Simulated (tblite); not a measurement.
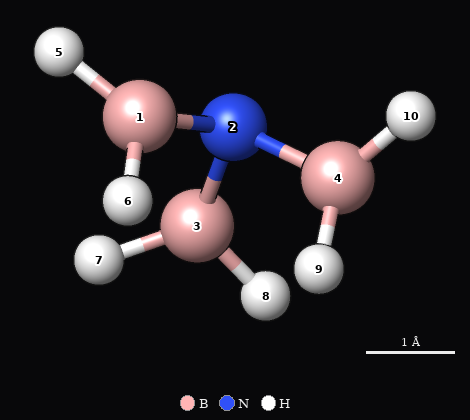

Figure 1. The starting structure (ball-and-stick view, seen at a tilt; atoms are numbered from 1 in the order of the input). Bond lengths as drawn: B–H 1.17 to 1.20 Å and B–N 1.52 to 1.54 Å.

# Geometry relaxation, with input and output: B$_{3}$NH$_{6}$ (part 1 of 2)

B$_{3}$NH$_{6}$, SMILES BN(B)B, computed with GFN2-xTB geometry optimisation, gas phase (tblite 0.8.0).

It belongs to a series of runs on one base structure; here: H on N replaced by BH2.

The program's output:
```
step      E/eV     max force
  0    -263.02869    3.301
  1    -263.34609    2.290
  2    -263.67816    2.466
  3    -263.78298    0.925
  4    -263.92449    0.843
  5    -264.03216    0.952
  6    -264.14975    0.908
  7    -264.21476    0.906
  8    -264.38919    0.836
  9    -264.48772    0.836
 10    -264.58808    0.694
 11    -264.66537    0.669
 12    -264.70790    0.510
 13    -264.73334    0.340
 14    -264.75095    0.302
 15    -264.76302    0.319
 16    -264.77631    0.393
 17    -264.78867    0.356
 18    -264.80299    0.341
 19    -264.82229    0.338
 20    -264.84175    0.397
 21    -264.86880    0.447
 22    -264.89790    0.552
 23    -264.93111    0.552
 24    -264.95625    0.495
 25    -264.97686    0.348
 26    -264.97689    0.563
 27    -265.00229    0.355
 28    -265.01045    0.359
 29    -265.02772    0.307
 30    -265.03056    0.189
 31    -265.03356    0.135
 32    -265.03571    0.116
 33    -265.03659    0.113
 34    -265.03798    0.088
 35    -265.03884    0.078
 36    -265.03949    0.067
 37    -265.03999    0.083
 38    -265.04054    0.091
 39    -265.04116    0.084
 40    -265.04196    0.075
 41    -265.04288    0.088
 42    -265.04377    0.083
 43    -265.04455    0.077
 44    -265.04531    0.084
 45    -265.04610    0.083
 46    -265.04669    0.052
 47    -265.04696    0.035
 48    -265.04705    0.025
 49    -265.04713    0.028
 50    -265.04724    0.034
 51    -265.04740    0.041
 52    -265.04758    0.041
 53    -265.04772    0.028
 54    -265.04782    0.029
 55    -265.04793    0.031
 56    -265.04809    0.041
 57    -265.04828    0.046
 58    -265.04844    0.033
 59    -265.04855    0.033
 60    -265.04866    0.041
 61    -265.04878    0.046
 62    -265.04896    0.038
 63    -265.04916    0.032
 64    -265.04937    0.045
 65    -265.04964    0.061
 66    -265.05019    0.103
 67    -265.05142    0.180
 68    -265.05334    0.231
 69    -265.05871    0.294
 70    -265.06446    0.210
 71    -265.05085    0.830
 72    -265.07322    0.151
 73    -265.07676    0.167
 74    -265.07973    0.751
 75    -265.09102    0.255
 76    -265.09970    0.224
 77    -265.12318    0.552
 78    -265.14606    0.383
 79    -265.16454    0.452
 80    -265.16291    0.672
 81    -265.15060    1.023
 82    -265.16745    0.746
 83    -265.17475    0.340
 84    -265.18007    0.190
 85    -265.18253    0.180
 86    -265.18528    0.161
 87    -265.19150    0.163
 88    -265.19434    0.087
 89    -265.19500    0.180
 90    -265.19709    0.096
 91    -265.19832    0.081
 92    -265.19967    0.091
 93    -265.20011    0.053
 94    -265.20051    0.042
 95    -265.20081    0.034
 96    -265.20108    0.043
 97    -265.20131    0.048
 98    -265.20151    0.045
 99    -265.20162    0.028
100    -265.20171    0.023
101    -265.20180    0.019
102    -265.20189    0.022
103    -265.20201    0.034
104    -265.20211    0.040
105    -265.20223    0.041
106    -265.20237    0.037
107    -265.20250    0.026
108    -265.20258    0.012
109    -265.20261    0.007
```

Trajectory as extended XYZ (Å, eV, eV/Å), 45 of the 110 frames kept, from step=0 to step=109:
```
10
Properties=species:S:1:pos:R:3:forces:R:3 step=0 energy=-263.02869
B    -0.5121    1.2773   -0.0234   -0.7210  -1.6640  -0.6410
N     0.0728    0.0861   -0.7747   -0.2320  -1.2380   3.0510
B    -0.7730   -1.1450   -0.4261    0.6470   2.0580   0.5800
B     1.4069   -0.1700   -0.0553   -1.1260   1.3490  -0.0520
H    -1.3364    1.9859   -0.5133    0.6380  -0.2860  -0.0600
H    -0.4817    1.1823    1.1630    0.4290   0.6350  -0.3720
H    -1.8306   -0.9585    0.1040    0.1380  -0.1020  -0.8800
H    -0.2528   -2.1598   -0.1464    0.0430  -0.0210  -0.7370
H     1.3052   -0.3801    1.1245    0.3810  -0.2570  -0.6770
H     2.4106    0.2865   -0.4749   -0.1970  -0.4740  -0.2140
10
Properties=species:S:1:pos:R:3:forces:R:3 step=2 energy=-263.67816
B    -0.5575    1.1901   -0.0430   -0.7030   0.2940   0.8610
N     0.0586    0.0275   -0.6167    0.5150   0.9530  -0.3130
B    -0.7394   -1.0628   -0.3840   -1.0860  -2.0780   0.7640
B     1.3618   -0.0949   -0.0477    1.0590   0.3260   0.7160
H    -1.3000    1.9659   -0.5220    0.2010  -0.3650  -0.4060
H    -0.4552    1.2237    1.1390    0.2650   0.6210  -0.1050
H    -1.8282   -0.9610    0.0497   -0.3440   0.1200  -0.6170
H    -0.2555   -2.1474   -0.1957   -0.0920   0.4050  -0.6020
H     1.3304   -0.3948    1.0885    0.4820  -0.1230   0.1060
H     2.3939    0.2584   -0.4907   -0.2960  -0.1530  -0.4030
10
Properties=species:S:1:pos:R:3:forces:R:3 step=5 energy=-264.03216
B    -0.6367    1.1566    0.0150    0.3460   0.1320   0.0750
N     0.0610    0.0204   -0.5285   -0.3110  -0.4120   0.2820
B    -0.7698   -1.1141   -0.3161    0.2190   0.8370  -0.3970
B     1.4017   -0.0257    0.0143   -0.3130  -0.3370  -0.1120
H    -1.2713    1.9233   -0.5742   -0.3480  -0.1550  -0.3720
H    -0.4144    1.3177    1.1373    0.0260   0.5870   0.6150
H    -1.8820   -0.9544   -0.0389   -0.5340  -0.0850  -0.2540
H    -0.2554   -2.1352   -0.2784    0.1710  -0.7140  -0.1200
H     1.4022   -0.4189    1.0963    0.5840  -0.0480   0.6850
H     2.3736    0.2350   -0.5493    0.1610   0.1940  -0.4020
10
Properties=species:S:1:pos:R:3:forces:R:3 step=7 energy=-264.21476
B    -0.6822    1.1407    0.0730    0.7450   0.5010  -0.1210
N     0.0503   -0.0006   -0.4286   -0.1290  -0.0320   0.6280
B    -0.7912   -1.1243   -0.2798    0.0580   0.2750  -0.6650
B     1.4209    0.0099    0.0617   -0.2260  -0.7990  -0.2710
H    -1.2663    1.8708   -0.6398   -0.2870  -0.4080   0.1290
H    -0.3791    1.4381    1.1675   -0.2530   0.3860   0.1320
H    -1.9550   -0.9553   -0.1357    0.2060  -0.2360  -0.1840
H    -0.2505   -2.1604   -0.3595   -0.2820  -0.1410   0.1030
H     1.5040   -0.4396    1.1409    0.5080   0.2900   0.1540
H     2.3580    0.2255   -0.6222   -0.3400   0.1650   0.0950
10
Properties=species:S:1:pos:R:3:forces:R:3 step=10 energy=-264.58808
B    -0.6055    1.2310    0.1279   -0.1080   0.0840   0.0780
N     0.0208   -0.0149   -0.2295    0.0780   0.0330   0.1760
B    -0.8215   -1.1271   -0.3643   -0.0020  -0.5370   0.0110
B     1.4294   -0.0997    0.0907    0.3550   0.0900   0.4720
H    -1.3162    1.7353   -0.6858    0.1290  -0.1400   0.5750
H    -0.3838    1.6561    1.2281   -0.0560   0.1340  -0.6750
H    -2.0071   -0.9979   -0.2842    0.5210  -0.0640  -0.2680
H    -0.2999   -2.2114   -0.4344   -0.4000   0.5540  -0.0250
H     1.7174   -0.4100    1.2202    0.0190   0.1290  -0.6800
H     2.2753    0.2433   -0.6911   -0.5370  -0.2840   0.3350
10
Properties=species:S:1:pos:R:3:forces:R:3 step=12 energy=-264.70790
B    -0.5962    1.2431    0.1493   -0.0240  -0.1390   0.3660
N     0.0113   -0.0342   -0.1006   -0.0720  -0.1180  -0.3490
B    -0.8242   -1.1359   -0.3817    0.1870   0.1630   0.2310
B     1.4392   -0.1121    0.1327   -0.1840   0.1690   0.0710
H    -1.3179    1.6706   -0.6688   -0.1240   0.0700   0.2330
H    -0.3806    1.7597    1.2000    0.0630   0.1230  -0.4910
H    -1.9938   -1.0177   -0.3738    0.1130   0.1170  -0.1890
H    -0.3422   -2.1959   -0.4787    0.0750  -0.1060  -0.0670
H     1.8080   -0.3963    1.2003    0.1720  -0.1290   0.1550
H     2.2055    0.2234   -0.7013   -0.2050  -0.1500   0.0400
10
Properties=species:S:1:pos:R:3:forces:R:3 step=15 energy=-264.76302
B    -0.6099    1.2271    0.1944   -0.0760  -0.0100  -0.1920
N     0.0007   -0.0509   -0.0250    0.0080   0.0920  -0.1020
B    -0.8200   -1.1385   -0.3633   -0.0020  -0.0920  -0.1330
B     1.4305   -0.0967    0.1788    0.0000  -0.1550   0.0650
H    -1.3289    1.6243   -0.6407   -0.2460   0.0150   0.2020
H    -0.3589    1.8631    1.1420    0.2040   0.1120   0.0180
H    -1.9823   -1.0144   -0.4682    0.0520   0.1640  -0.0160
H    -0.3573   -2.1984   -0.5299    0.1770  -0.1000   0.0650
H     1.8992   -0.4037    1.2069   -0.0560   0.0020   0.0840
H     2.1356    0.1927   -0.7176   -0.0620  -0.0280   0.0110
10
Properties=species:S:1:pos:R:3:forces:R:3 step=17 energy=-264.78867
B    -0.6108    1.2255    0.2016   -0.0830   0.1200  -0.1370
N    -0.0043   -0.0467   -0.0295    0.0320  -0.0960   0.2340
B    -0.8113   -1.1471   -0.3745    0.0610  -0.0310  -0.1800
B     1.4200   -0.1144    0.2025    0.1980  -0.0480  -0.0120
H    -1.3690    1.6115   -0.5947   -0.3520  -0.0100   0.0530
H    -0.3335    1.9151    1.1064    0.2860  -0.0330   0.0320
H    -1.9640   -0.9950   -0.5066   -0.0340   0.0500  -0.0320
H    -0.3464   -2.2141   -0.5363    0.1060   0.0740   0.1030
H     1.9333   -0.4066    1.2253   -0.3060   0.0400  -0.1050
H     2.0949    0.1765   -0.7166    0.0910  -0.0660   0.0450
10
Properties=species:S:1:pos:R:3:forces:R:3 step=20 energy=-264.84175
B    -0.6175    1.2343    0.1730    0.0660   0.1620   0.2840
N    -0.0016   -0.0367   -0.0554   -0.1980   0.0000   0.1680
B    -0.7860   -1.1571   -0.4160   -0.0050   0.2550   0.1300
B     1.4168   -0.1445    0.2078   -0.0880   0.2230  -0.1270
H    -1.4872    1.6193   -0.5137   -0.0670  -0.2240   0.0930
H    -0.2534    1.9322    1.0647    0.1360  -0.1830  -0.3250
H    -1.9369   -0.9560   -0.5252    0.0380  -0.2400  -0.1750
H    -0.3000   -2.2274   -0.5016   -0.0590   0.1730  -0.0150
H     1.8880   -0.4103    1.2443   -0.1670  -0.0780   0.0660
H     2.0866    0.1508   -0.7003    0.3430  -0.0870  -0.0990
10
Properties=species:S:1:pos:R:3:forces:R:3 step=22 energy=-264.89790
B    -0.6358    1.2424    0.1766    0.0830   0.1810   0.3310
N    -0.0153   -0.0341   -0.0020   -0.2020   0.3360  -0.2560
B    -0.7635   -1.1506   -0.4352   -0.1710   0.1660   0.2120
B     1.4090   -0.1387    0.2235   -0.1720   0.0670  -0.1030
H    -1.6077    1.5827   -0.4184    0.3230  -0.3530   0.2760
H    -0.1461    1.9782    0.9757   -0.0810  -0.0910  -0.3720
H    -1.9039   -0.9396   -0.6036    0.0070  -0.3110  -0.1660
H    -0.2678   -2.2149   -0.4952   -0.0510   0.1020  -0.0740
H     1.8588   -0.4221    1.2565    0.0170  -0.0610   0.2100
H     2.0812    0.1013   -0.7004    0.2460  -0.0350  -0.0570
10
Properties=species:S:1:pos:R:3:forces:R:3 step=25 energy=-264.97686
B    -0.6524    1.2640    0.2267   -0.0870  -0.0880  -0.1830
N    -0.0472   -0.0035    0.0461    0.2580   0.0770  -0.1490
B    -0.7518   -1.1257   -0.4330   -0.1060  -0.1290  -0.0550
B     1.3816   -0.1270    0.2503    0.1410  -0.2250  -0.0010
H    -1.7055    1.4885   -0.2501    0.1310  -0.0730   0.2460
H    -0.0317    2.0607    0.8031    0.0170   0.3370   0.0870
H    -1.8574   -0.9582   -0.7420   -0.2830  -0.1170  -0.0460
H    -0.2460   -2.1833   -0.5091    0.0650   0.0810   0.0040
H     1.8528   -0.4386    1.2813   -0.1450   0.1040  -0.0300
H     2.0665    0.0277   -0.6958    0.0110   0.0320   0.1280
10
Properties=species:S:1:pos:R:3:forces:R:3 step=27 energy=-265.00229
B    -0.6537    1.2789    0.2348    0.1230  -0.2340  -0.1990
N    -0.0473    0.0182    0.0238    0.1200  -0.1820   0.0390
B    -0.7506   -1.1176   -0.4428    0.0400  -0.0240  -0.0550
B     1.3735   -0.1467    0.2534    0.0990  -0.0550  -0.0060
H    -1.7381    1.4534   -0.1553   -0.0920   0.0680   0.1310
H     0.0060    2.0956    0.7338   -0.0160   0.3360   0.1150
H    -1.8492   -0.9726   -0.7859   -0.2720  -0.0580  -0.0110
H    -0.2298   -2.1703   -0.5016    0.0410   0.0880   0.0100
H     1.8310   -0.4379    1.2957   -0.1800   0.0540  -0.0280
H     2.0669    0.0038   -0.6786    0.1370   0.0070   0.0040
10
Properties=species:S:1:pos:R:3:forces:R:3 step=30 energy=-265.03056
B    -0.6338    1.2835    0.2123   -0.0400  -0.0340   0.0300
N    -0.0342    0.0242   -0.0189   -0.0600  -0.0840  -0.0410
B    -0.7560   -1.1099   -0.4626   -0.0410  -0.0380  -0.0190
B     1.3791   -0.1708    0.2341   -0.0390   0.1840   0.0210
H    -1.7633    1.4391   -0.0615    0.1020   0.0310   0.0410
H     0.0233    2.1239    0.6975   -0.0530   0.1140  -0.0330
H    -1.8741   -1.0004   -0.7945    0.0600  -0.0060   0.0650
H    -0.2064   -2.1467   -0.4790   -0.0410  -0.0540  -0.0770
H     1.7581   -0.4306    1.3092    0.0020  -0.0550   0.0340
H     2.1162   -0.0076   -0.6591    0.1100  -0.0580  -0.0220
10
Properties=species:S:1:pos:R:3:forces:R:3 step=32 energy=-265.03571
B    -0.6288    1.2781    0.2158   -0.0410   0.0540   0.0130
N    -0.0351    0.0171   -0.0242    0.0280   0.0420   0.0320
B    -0.7629   -1.1140   -0.4613    0.0610  -0.0500  -0.0360
B     1.3806   -0.1576    0.2344    0.0250   0.0360  -0.0010
H    -1.7541    1.4411   -0.0577    0.0030   0.0070   0.0190
H     0.0137    2.1366    0.6954   -0.0050   0.0000  -0.0420
H    -1.8779   -1.0054   -0.7895   -0.0350   0.0120   0.0510
H    -0.2093   -2.1473   -0.4869   -0.0400  -0.0860  -0.0670
H     1.7552   -0.4332    1.3109   -0.0150   0.0090  -0.0290
H     2.1274   -0.0107   -0.6594    0.0200  -0.0250   0.0600
10
Properties=species:S:1:pos:R:3:forces:R:3 step=35 energy=-265.03884
B    -0.6305    1.2814    0.2184   -0.0150  -0.0110  -0.0380
N    -0.0349    0.0208   -0.0296   -0.0130  -0.0040   0.0170
B    -0.7576   -1.1180   -0.4678    0.0280   0.0670   0.0070
B     1.3806   -0.1471    0.2353   -0.0060  -0.0770   0.0100
H    -1.7624    1.4388   -0.0269   -0.0130  -0.0030   0.0070
H     0.0193    2.1500    0.6686    0.0030  -0.0110  -0.0210
H    -1.8769   -1.0074   -0.7871    0.0040   0.0010   0.0500
H    -0.2102   -2.1558   -0.4972   -0.0180  -0.0200  -0.0590
H     1.7410   -0.4348    1.3119    0.0100   0.0330   0.0220
H     2.1404   -0.0232   -0.6481    0.0190   0.0250   0.0060
10
Properties=species:S:1:pos:R:3:forces:R:3 step=37 energy=-265.03999
B    -0.6313    1.2835    0.2150    0.0010  -0.0300  -0.0120
N    -0.0342    0.0228   -0.0305   -0.0020  -0.0240  -0.0060
B    -0.7530   -1.1169   -0.4721   -0.0270   0.0090   0.0280
B     1.3803   -0.1509    0.2354   -0.0060  -0.0300   0.0080
H    -1.7659    1.4388   -0.0169   -0.0190  -0.0100  -0.0120
H     0.0197    2.1533    0.6602    0.0100  -0.0050  -0.0220
H    -1.8765   -1.0075   -0.7799    0.0190   0.0040   0.0350
H    -0.2134   -2.1617   -0.5049   -0.0100   0.0600  -0.0560
H     1.7375   -0.4319    1.3135    0.0170   0.0100   0.0530
H     2.1455   -0.0247   -0.6423    0.0170   0.0160  -0.0160
10
Properties=species:S:1:pos:R:3:forces:R:3 step=40 energy=-265.04196
B    -0.6326    1.2809    0.2117    0.0390   0.0130   0.0280
N    -0.0325    0.0194   -0.0245    0.0430   0.0050   0.0010
B    -0.7527   -1.1151   -0.4708   -0.0480  -0.0570  -0.0070
B     1.3826   -0.1580    0.2394    0.0470   0.0450   0.0130
H    -1.7681    1.4361   -0.0155   -0.0170  -0.0290  -0.0210
H     0.0169    2.1582    0.6482    0.0040  -0.0350  -0.0330
H    -1.8778   -1.0068   -0.7628   -0.0550   0.0310   0.0180
H    -0.2222   -2.1617   -0.5331    0.0480   0.0460  -0.0270
H     1.7428   -0.4255    1.3229   -0.0100   0.0020  -0.0150
H     2.1524   -0.0229   -0.6380   -0.0510  -0.0200   0.0420
10
Properties=species:S:1:pos:R:3:forces:R:3 step=42 energy=-265.04377
B    -0.6333    1.2756    0.2119    0.0370   0.0230  -0.0010
N    -0.0287    0.0141   -0.0183   -0.0070  -0.0040   0.0090
B    -0.7571   -1.1160   -0.4662    0.0000   0.0120  -0.0510
B     1.3883   -0.1567    0.2459   -0.0060   0.0310   0.0190
H    -1.7704    1.4308   -0.0162    0.0250  -0.0510  -0.0050
H     0.0162    2.1605    0.6309    0.0130  -0.0260  -0.0110
H    -1.8848   -1.0032   -0.7437   -0.0690   0.0330   0.0310
H    -0.2258   -2.1563   -0.5673    0.0720  -0.0100   0.0020
H     1.7463   -0.4205    1.3324   -0.0090   0.0130  -0.0420
H     2.1582   -0.0238   -0.6319   -0.0550  -0.0200   0.0490
10
Properties=species:S:1:pos:R:3:forces:R:3 step=45 energy=-265.04610
B    -0.6304    1.2716    0.2097   -0.0240  -0.0130  -0.0260
N    -0.0264    0.0086   -0.0117   -0.0760  -0.0330  -0.0070
B    -0.7619   -1.1150   -0.4694    0.0300   0.0360  -0.0450
B     1.3905   -0.1530    0.2558   -0.0790  -0.0100   0.0060
H    -1.7723    1.4147   -0.0090    0.0580  -0.0240   0.0080
H     0.0223    2.1622    0.6030    0.0320   0.0260   0.0200
H    -1.8993   -0.9955   -0.7174    0.0290  -0.0070   0.0380
H    -0.2192   -2.1472   -0.6070    0.0090   0.0120   0.0080
H     1.7458   -0.4124    1.3409    0.0060   0.0100   0.0340
H     2.1598   -0.0294   -0.6176    0.0140   0.0030  -0.0370
10
Properties=species:S:1:pos:R:3:forces:R:3 step=47 energy=-265.04696
B    -0.6286    1.2715    0.2070   -0.0090  -0.0060   0.0070
N    -0.0293    0.0063   -0.0099   -0.0110  -0.0030  -0.0050
B    -0.7622   -1.1135   -0.4753    0.0070  -0.0130  -0.0070
B     1.3866   -0.1542    0.2587   -0.0100  -0.0030  -0.0010
H    -1.7702    1.4070   -0.0059    0.0110   0.0130  -0.0040
H     0.0263    2.1633    0.5961    0.0180   0.0130   0.0090
H    -1.9026   -0.9934   -0.7072    0.0240  -0.0230   0.0100
H    -0.2153   -2.1433   -0.6167   -0.0100   0.0160  -0.0100
H     1.7455   -0.4083    1.3445   -0.0140   0.0100   0.0250
H     2.1587   -0.0309   -0.6138   -0.0060  -0.0030  -0.0260
10
Properties=species:S:1:pos:R:3:forces:R:3 step=50 energy=-265.04724
B    -0.6282    1.2706    0.2071    0.0200   0.0100   0.0130
N    -0.0301    0.0048   -0.0094    0.0180   0.0110   0.0030
B    -0.7618   -1.1142   -0.4768    0.0010   0.0050   0.0080
B     1.3861   -0.1547    0.2597    0.0120   0.0040   0.0020
H    -1.7685    1.4077   -0.0081   -0.0080   0.0140  -0.0040
H     0.0278    2.1634    0.5955    0.0040  -0.0100   0.0030
H    -1.9025   -0.9955   -0.6992   -0.0180  -0.0190  -0.0060
H    -0.2161   -2.1416   -0.6250    0.0170  -0.0180  -0.0140
H     1.7436   -0.4049    1.3486   -0.0170   0.0160  -0.0170
H     2.1586   -0.0310   -0.6149   -0.0290  -0.0140   0.0120
10
Properties=species:S:1:pos:R:3:forces:R:3 step=52 energy=-265.04758
B    -0.6265    1.2700    0.2088    0.0160   0.0120  -0.0080
N    -0.0300    0.0037   -0.0091   -0.0010   0.0050   0.0050
B    -0.7611   -1.1152   -0.4781   -0.0050   0.0170   0.0150
B     1.3858   -0.1535    0.2612   -0.0060   0.0010   0.0000
H    -1.7655    1.4099   -0.0118   -0.0070   0.0130   0.0050
H     0.0320    2.1620    0.5952   -0.0010  -0.0120   0.0090
H    -1.9044   -1.0010   -0.6883   -0.0230  -0.0100  -0.0120
H    -0.2143   -2.1397   -0.6377    0.0290  -0.0260  -0.0120
H     1.7374   -0.3984    1.3531    0.0060   0.0180  -0.0230
H     2.1553   -0.0333   -0.6159   -0.0090  -0.0180   0.0220
10
Properties=species:S:1:pos:R:3:forces:R:3 step=54 energy=-265.04782
B    -0.6246    1.2711    0.2099   -0.0090   0.0050  -0.0170
N    -0.0308    0.0041   -0.0095   -0.0220  -0.0030   0.0000
B    -0.7606   -1.1156   -0.4787   -0.0090  -0.0100   0.0080
B     1.3843   -0.1525    0.2611   -0.0170  -0.0030  -0.0030
H    -1.7630    1.4132   -0.0144    0.0000   0.0160   0.0100
H     0.0354    2.1602    0.5993    0.0000  -0.0050   0.0110
H    -1.9058   -1.0063   -0.6860    0.0000  -0.0040  -0.0080
H    -0.2104   -2.1398   -0.6405    0.0110   0.0070  -0.0070
H     1.7334   -0.3938    1.3534    0.0250   0.0150   0.0000
H     2.1510   -0.0359   -0.6172    0.0200  -0.0170   0.0060
10
Properties=species:S:1:pos:R:3:forces:R:3 step=57 energy=-265.04828
B    -0.6231    1.2741    0.2090   -0.0240  -0.0080   0.0110
N    -0.0356    0.0041   -0.0096   -0.0050  -0.0070  -0.0040
B    -0.7612   -1.1186   -0.4779   -0.0040  -0.0250  -0.0210
B     1.3796   -0.1522    0.2603    0.0070  -0.0020   0.0000
H    -1.7602    1.4233   -0.0176    0.0010   0.0140   0.0020
H     0.0401    2.1564    0.6097   -0.0060  -0.0070  -0.0050
H    -1.9076   -1.0158   -0.6858    0.0170  -0.0020   0.0020
H    -0.2024   -2.1396   -0.6451   -0.0190   0.0410   0.0070
H     1.7329   -0.3835    1.3529    0.0170   0.0120   0.0140
H     2.1466   -0.0437   -0.6185    0.0170  -0.0170  -0.0080
```

The GFN2-xTB geometry optimisation behind this (10 atoms in its input) needed 0.32 s on one thread of Arm Neoverse V1, with a peak memory of 0.18 GiB. The host was shared with other jobs, which can slow a run.
